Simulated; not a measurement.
# 6-layer 1T-CaBr2 (AA) in a perpendicular field, part 2 of 3

Wanted: the out-of-plane response of the 6-layer 1T-CaBr2 (AA). A positive field points along +c.

Plane-wave DFT, PBE-D3(BJ), built-in PAW.

So far. Step 2 (Relaxation): The lattice constant a goes from 4.270 to 4.214 Å.

## (3) Atoms held, field 0, start network

A sawtooth potential applies the field, turning back in the middle of the vacuum. With the dipole correction the typed value is the field outside the slab. The induced dipole is small, so the SCF threshold is tight.

The cell differs from the one that the last finished run ended in (c 99.244 → 52.389 Å).

File input.yaml:

```yaml
crystal:
  lattice:
    - [4.2137582626, 0.0, 0.0]
    - [-2.1068791313, 3.6492217009, 0.0]
    - [0.0, 0.0, 52.3887804338]
  atoms:
    - { symbol: Br, position: [0.6666666667, 0.3333333333, 0.1717925083] }
    - { symbol: Ca, position: [0.0, 0.0, 0.2019239249] }
    - { symbol: Br, position: [0.3333333333, 0.6666666667, 0.2319129618] }
    - { symbol: Br, position: [0.6666666667, 0.3333333333, 0.2912871835] }
    - { symbol: Ca, position: [0.0, 0.0, 0.3212357686] }
    - { symbol: Br, position: [0.3333333333, 0.6666666667, 0.3511863478] }
    - { symbol: Br, position: [0.6666666667, 0.3333333333, 0.4104703789] }
    - { symbol: Ca, position: [0.0, 0.0, 0.4404228673] }
    - { symbol: Br, position: [0.3333333333, 0.6666666667, 0.4703740661] }
    - { symbol: Br, position: [0.6666666667, 0.3333333333, 0.5296259339] }
    - { symbol: Ca, position: [0.0, 0.0, 0.5595771327] }
    - { symbol: Br, position: [0.3333333333, 0.6666666667, 0.5895296211] }
    - { symbol: Br, position: [0.6666666667, 0.3333333333, 0.6488136522] }
    - { symbol: Ca, position: [0.0, 0.0, 0.6787642314] }
    - { symbol: Br, position: [0.3333333333, 0.6666666667, 0.7087128165] }
    - { symbol: Br, position: [0.6666666667, 0.3333333333, 0.7680870382] }
    - { symbol: Ca, position: [0.0, 0.0, 0.7980760751] }
    - { symbol: Br, position: [0.3333333333, 0.6666666667, 0.8282074917] }
kpoints:
  mp_grid: { grid: [12, 12, 1] }
  band_path:
    path: [[0, 0, 0], [0.5, 0, 0], [0.33333333, 0.33333333, 0], [0, 0, 0]]
    npoints: 16
hamiltonian:
  xc: pbe
  dispersion: d3bj
scf:
  occupations: { method: fermi_dirac, width: 0.02585 }
  convergence: { dr2_threshold: 1.0e-10 }
efield:
  axis: 3
  dipole_correction: true
  ramp_position: 0.97
  ramp_width: 0.06
  amplitude: 0
output:
  dos: { projected: true, e_range: [-6, 5] }
  write_potential: true
  write_density: true
  volumetric_format: npy
  elf: true
```

On the command line:

```bash
dft run input.yaml --threads 4 --pin off --max-ram 16384MiB --backend cpu --events-out ev --progress --plain --runs-dir out
```

Numbers of over 12 decimals in the logs are rounded to 6 here.

Output:

```text
[...]
Crystal: 18 atoms, lattice volume = 805.579 Å³
Basis set: ecut = 420 eV, 15613 PW (Γ)
Bands: 90, of which v1, the nominal top of the filled ones, is band 72 counted from 1 (71 counted from 0)
Symmetry: 6 space group operations
k-points: 19 of 144 (time reversal used)
[...]
SCF iter   1: F=—  HF=-44340.502075 eV  |F-HF|=—  |Δ(HF+E_count)|=         —  Δρ=4.23e-4  dr2=3.39e-3  ethr=1.77e-3  p=0.000 e·Å  D=1.18e-14 V/Å  ΔV_dip=-0.00 eV  dr2_dipole=7.91e-8  V_vac-E_F(+/−)=4.98/4.98 eV  ⟨swp⟩=17.9  Hψ=12482  notcnv=0  defer=20
efield: sawtooth ramp at fractional position 0.9700 (set: `efield.ramp_position`, or a place that a band, a saddle search or an elastic batch's reference lends), width 0.0600; the density the first Hamiltonian is built on has a dipole p = 0.000 e·Å; the dipole correction subtracts the counter field D = 1.18e-14 V/Å, which shifts the + side's vacuum level by -0.00 eV against the − side's; the planar-averaged density in the ramp window peaks in size at 1.1e-5 e/Å³
[...]
SCF iter   2: F=—  HF=-44340.509811 eV  |F-HF|=—  |Δ(HF+E_count)|=   7.74e-3  Δρ=3.31e-4  dr2=1.98e-3  ethr=2.35e-6  p=0.000 e·Å  D=3.62e-5 V/Å  ΔV_dip=-0.00 eV  dr2_dipole=4.02e-8  V_vac-E_F(+/−)=4.99/4.99 eV  ⟨swp⟩=2.7  Hψ=3889  notcnv=0  defer=144
[...]
SCF iter  10: F=-44340.508935 eV  HF=-44340.508935 eV  |F-HF|=0.00e0  |Δ(HF+E_count)|=  4.37e-11  Δρ=3.28e-8  dr2=1.29e-11  ethr=1.00e-12  p=-0.000 e·Å  D=-1.41e-8 V/Å  ΔV_dip=0.00 eV  dr2_dipole=4.60e-16  V_vac-E_F(+/−)=5.00/5.00 eV  ⟨swp⟩=18.1  Hψ=8357  notcnv=0
SCF 1 converged in 10 iterations: F = -44340.508935 eV  dr2 = 1.29e-11
[...]
NSCF: frozen V_eff on 49 k-points
efield: sawtooth ramp at fractional position 0.9700 (kept from the solve that this one continues, or follows in the run), width 0.0600; the density the first Hamiltonian is built on has a dipole p = -0.000 e·Å; the dipole correction subtracts the counter field D = -1.41e-8 V/Å, which shifts the + side's vacuum level by +0.00 eV against the − side's; the planar-averaged density in the ramp window peaks in size at 1.2e-7 e/Å³
[...]
SCF converged after 10 iterations
Free energy (F): -44340.508935 eV
[...]
Internal energy: -44340.508935 eV  (E = F + TS)
E sigma→0 (E₀):  -44340.508935 eV
Fermi energy:    1.888297 eV
Dipole field:    D = 0.000000 V/Å  (p = 0.000000 e·Å, saw-weighted, corrected)
Work function:   Φ+ = 4.9989 eV   Φ− = 4.9989 eV
Levels:          The Fermi level and band energies are counted from a zero that moves with the ramp; work functions are not
[...]
--- Band table (eV; the first three rows and the last of 19) ---
  k-point 0: bands = [... 68 lower, -0.6738, -0.6738, -0.4882, -0.3454, 4.4163, 4.5222, 4.6794, 4.8360, ... 14 higher]
  k-point 1: bands = [... 68 lower, -0.7049, -0.6009, -0.4657, -0.3651, 4.6317, 4.7139, 4.8200, 4.8828, ... 14 higher]
  k-point 2: bands = [... 68 lower, -0.7004, -0.5963, -0.5108, -0.4522, 4.6689, 4.6918, 4.7250, 4.7632, ... 14 higher]
  k-point 18: bands = [... 68 lower, -1.0839, -1.0839, -1.0301, -1.0301, 5.1734, 5.2217, 5.2905, 5.3658, ... 14 higher]
```

Wall time 2.6 min (4 threads of Arm Neoverse V1, shared host); peak memory 3.3 GiB.

This step gave:

```yaml
dipole_along_the_normal: 1.21e-9 e·Å
gap_along_the_path: 4.475 eV
smallest_direct_gap_along_the_path: 4.762 eV
ionisation_energy_upper_face: 7.233 eV
electron_affinity_upper_face: 2.758 eV
gap_the_smaller_of_path_and_mesh: 4.475 eV
```

The electron's electrostatic potential energy less the Fermi level oscillates, so the rows of the table below give means over windows of 6.26 Å about each position, cut where the curve ends. Its maxima inside the range that stand out by 2 % of the span (Å: eV): 10.6: -5.16, 13.7: 0.876, 16.9: -5.20, 19.9: 0.858, 23.1: -5.20, 26.2: 0.851, 29.3: -5.20, 32.5: 0.858, 35.5: -5.20, 38.7: 0.876, 41.8: -5.16. Its minima: 9.9: -5.46, 11.2: -5.49, 16.2: -5.51, 17.5: -5.50, 22.4: -5.51, 23.7: -5.51, 28.7: -5.51, 30.0: -5.51, 34.9: -5.50, 36.2: -5.51, 41.2: -5.49, 42.5: -5.46.

Running mean over a fixed 2.8 Å (it still follows the layers) of the planar mean; the ramp of the sawtooth is left out. Table of electron's electrostatic potential energy less the Fermi level by z; means over each step:

```csv
z (Å),electron's electrostatic potential energy less the Fermi level (eV)
6.91,2.02
13.17,-2.75
19.43,-2.76
25.69,-2.76
31.95,-2.76
38.21,-2.75
44.47,0.378
```

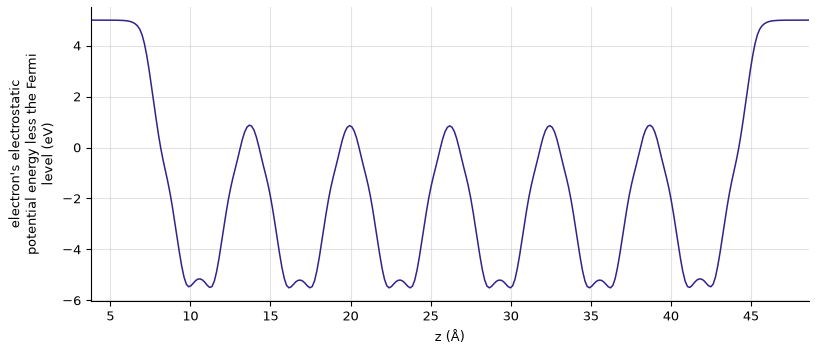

Electron's electrostatic potential energy less the Fermi level against z.

The density of states has structure finer than the step of the table below, so its rows give means over 0.5 eV, whole bins alone (the curve runs from -6 to 2.85 eV). Peaks (eV: height): -4.29: 46.5, -4.18: 56.5, -4.07: 65.1, -3.74: 30.8, -3.38: 76.2, -3.16: 58.3, -3.11: 59.9.

Density of states against energy, zero at the Fermi level of the run, which the smearing sets inside the gap; means over each step:

```csv
energy (eV),density of states (states/eV a cell)
-5.0,0
-4.5,24.6
-4.0,23.7
-3.5,41.6
-3.0,44.6
-2.5,10.9
-2.0,0.0908
-1.5,0
-1.0,0
-0.5,0
0.0,0
0.5,0
1.0,0
1.5,0
2.0,0.0105
2.5,9.87
```

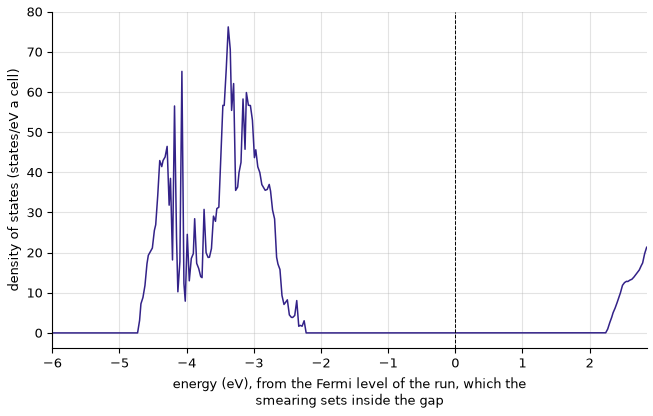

Density of states against energy.

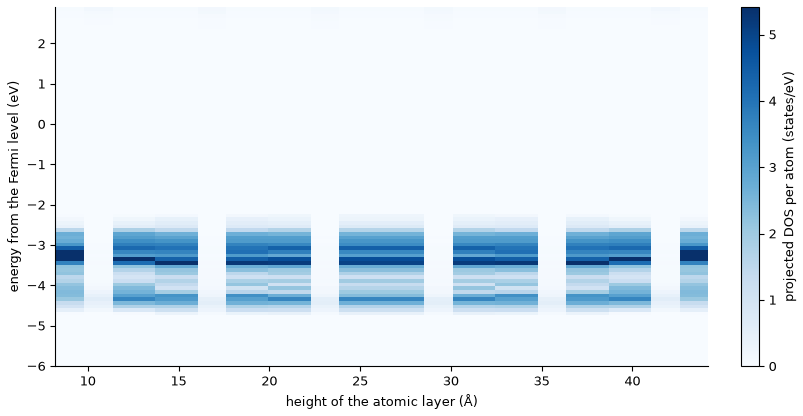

Projected DOS per atom over height of the atomic layer and energy from the Fermi level. Layers: Br Ca Br Br Ca Br Br Ca Br Br Ca Br Br Ca Br Br Ca Br from below.

Electronic bands along the path, in eV, zero at the Fermi level of the run, which the smearing sets inside the gap:

```csv
point,band 69,band 70,band 71,band 72,band 73,band 74,band 75,band 76
Γ,-2.56,-2.56,-2.38,-2.23,2.53,2.63,2.79,2.95
M,-3.00,-2.91,-2.84,-2.80,2.24,2.27,2.32,2.37
K,-2.97,-2.97,-2.92,-2.92,3.29,3.33,3.40,3.48
Γ,-2.56,-2.56,-2.38,-2.23,2.53,2.63,2.79,2.95
```

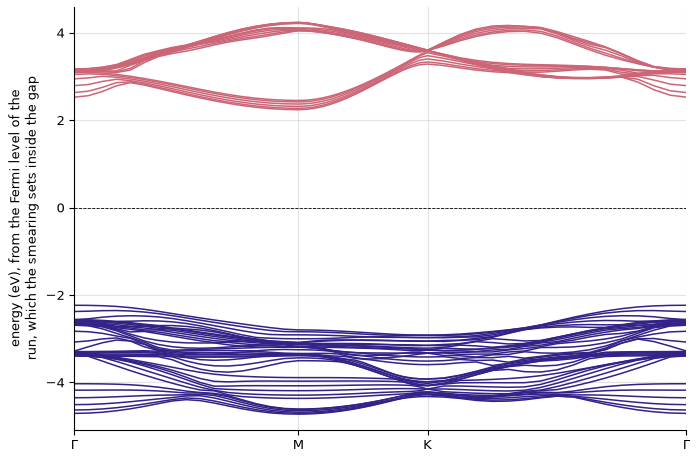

Electronic bands along the path; lines of filled and empty bands in two colours.

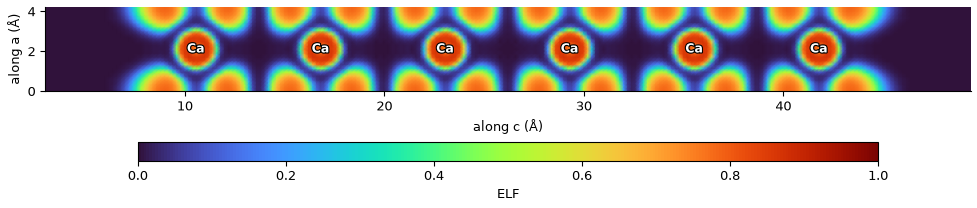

ELF in the ca plane at fractional y = 0.000, with atoms of Ca within 0.2 Å of it. It is the smooth field of the valence electrons, not physical close to the nuclei. The map starts off the cell's origin, so that atoms lie inside it. The far vacuum is left out of the map.

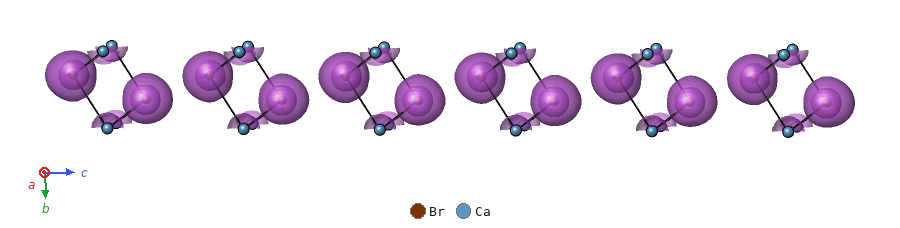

Surface of ELF = 0.82.

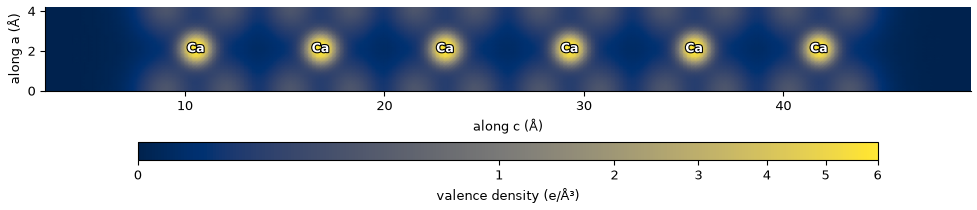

Valence density in the ca plane at fractional y = 0.000, with atoms of Ca within 0.2 Å of it. It is the smooth field of the valence electrons, not physical close to the nuclei. The map starts off the cell's origin, so that atoms lie inside it. The colour scale is stretched toward low values. The far vacuum is left out of the map.

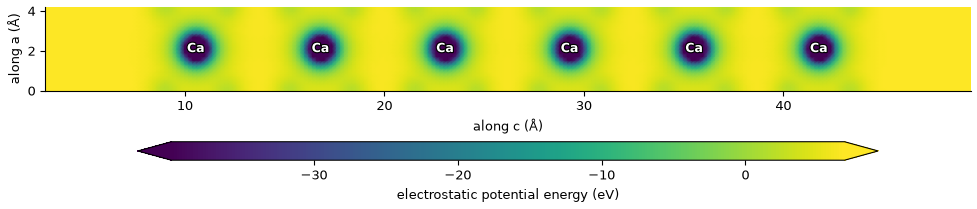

Electrostatic potential energy in the ca plane at fractional y = 0.000, with atoms of Ca within 0.2 Å of it. With pseudopotentials it is smooth inside the atoms' cores, unlike the true potential. The map starts off the cell's origin, so that atoms lie inside it. The far vacuum is left out of the map.

The gap is 4.47 eV, with the valence edge 7.23 eV and the conduction edge 2.76 eV under the upper vacuum level.

## (4) Atoms held, field 0.1 V/Å

Edit input.yaml of step 3 so:

```diff
@@ -40,5 +40,4 @@
   ramp_width: 0.06
-  amplitude: 0
+  amplitude: 0.1
 output:
-  dos: { projected: true, e_range: [-6, 5] }
   write_potential: true
@@ -46,2 +45 @@
   volumetric_format: npy
-  elf: true
```

Output:

```text
[...]
Crystal: 18 atoms, lattice volume = 805.579 Å³
Basis set: ecut = 420 eV, 15613 PW (Γ)
Bands: 90, of which v1, the nominal top of the filled ones, is band 72 counted from 1 (71 counted from 0)
Symmetry: 6 space group operations
k-points: 19 of 144 (time reversal used)
[...]
k-point 0: bands = [... 68 lower, -0.4236, -0.1885, -0.1885, -0.0846, 4.0709, 4.4092, 4.5163, 4.5163, ... 14 higher]
  k-point 1: bands = [... 68 lower, -0.3713, -0.3255, -0.2251, -0.0724, 4.2606, 4.4554, 4.5670, 4.5914, ... 14 higher]
  k-point 2: bands = [... 68 lower, -0.5317, -0.3444, -0.3223, -0.1099, 4.2245, 4.4288, 4.6361, 4.7929, ... 14 higher]
  k-point 18: bands = [... 68 lower, -0.9309, -0.8723, -0.6786, -0.6424, 4.7863, 4.9677, 4.9712, 5.0080, ... 14 higher]
[key lines of the parts left out:]
SCF converged after 11 iterations
Free energy (F): -44340.519604 eV
Fermi energy:    1.830217 eV
Dipole field:    D = 0.047932 V/Å  (p = 0.213387 e·Å, saw-weighted, corrected)
```

It took 2.7 min on 4 threads; peak memory 2.9 GiB; 11 min of CPU time.

The dipole is 0.213 e·Å, and the gap 3.780 eV.

## (5) Single point, field -0.1 V/Å

Edit input.yaml of step 4 so:

```diff
@@ -40,3 +40,3 @@
   ramp_width: 0.06
-  amplitude: 0.1
+  amplitude: -0.1
 output:
```

Output:

```text
[...]
Crystal: 18 atoms, lattice volume = 805.579 Å³
Basis set: ecut = 420 eV, 15613 PW (Γ)
Bands: 90, of which v1, the nominal top of the filled ones, is band 72 counted from 1 (71 counted from 0)
Symmetry: 6 space group operations
k-points: 19 of 144 (time reversal used)
[...]
k-point 0: bands = [... 68 lower, -0.4236, -0.1885, -0.1885, -0.0846, 4.0709, 4.4092, 4.5163, 4.5163, ... 14 higher]
  k-point 1: bands = [... 68 lower, -0.3713, -0.3255, -0.2251, -0.0724, 4.2606, 4.4554, 4.5670, 4.5914, ... 14 higher]
  k-point 2: bands = [... 68 lower, -0.5317, -0.3444, -0.3223, -0.1099, 4.2245, 4.4288, 4.6361, 4.7929, ... 14 higher]
  k-point 18: bands = [... 68 lower, -0.9309, -0.8723, -0.6786, -0.6424, 4.7863, 4.9677, 4.9712, 5.0080, ... 14 higher]
[key lines of the parts left out:]
SCF converged after 11 iterations
Free energy (F): -44340.519604 eV
Fermi energy:    1.830217 eV
Dipole field:    D = -0.047932 V/Å  (p = -0.213387 e·Å, saw-weighted, corrected)
```

The job ended after 2.7 min (4 threads; peak memory 2.9 GiB; 11 min of CPU time).

The dipole is -0.213 e·Å, and the gap 3.780 eV.

## (6) Atoms held, field 0.2 V/Å

Edit input.yaml of step 5 so:

```diff
@@ -40,3 +40,3 @@
   ramp_width: 0.06
-  amplitude: -0.1
+  amplitude: 0.2
 output:
```

Output:

```text
[...]
Crystal: 18 atoms, lattice volume = 805.579 Å³
Basis set: ecut = 420 eV, 15613 PW (Γ)
Bands: 90, of which v1, the nominal top of the filled ones, is band 72 counted from 1 (71 counted from 0)
Symmetry: 6 space group operations
k-points: 19 of 144 (time reversal used)
[...]
k-point 0: bands = [... 68 lower, -0.1065, 0.3356, 0.3356, 0.3425, 3.5746, 3.9970, 3.9970, 4.0953, ... 14 higher]
  k-point 1: bands = [... 68 lower, -0.0854, 0.1840, 0.2988, 0.3751, 3.7514, 3.9512, 4.0720, 4.2162, ... 14 higher]
  k-point 2: bands = [... 68 lower, -0.1888, 0.0026, 0.2013, 0.3645, 3.7079, 4.1128, 4.2734, 4.3230, ... 14 higher]
  k-point 18: bands = [... 68 lower, -0.5142, -0.4259, -0.2135, -0.1231, 4.2826, 4.4475, 4.4518, 4.6955, ... 14 higher]
[key lines of the parts left out:]
SCF converged after 11 iterations
Free energy (F): -44340.551613 eV
Fermi energy:    1.804952 eV
Dipole field:    D = 0.095873 V/Å  (p = 0.426820 e·Å, saw-weighted, corrected)
```

Run time: 2.8 min. Hardware: 4 threads; peak memory 2.9 GiB.

The dipole is 0.427 e·Å, and the gap 2.818 eV.

(Part 2 of 3 ends here.)

[Logs are printed without paths, hosts, clocks, repeated set-up lines and the standing remarks that a program may print on its own settings, such as how far it seeks lower states.]

[Hosts, paths, dates, database ids (printed as entryN), source tags and the programs' standing remarks are cut or masked in the printed files.]

[Maps of the electrostatic potential energy from the program leave out the sawtooth potential of an applied field or a dipole correction, so their vacuum need not be flat; planar profiles and work functions include it.]
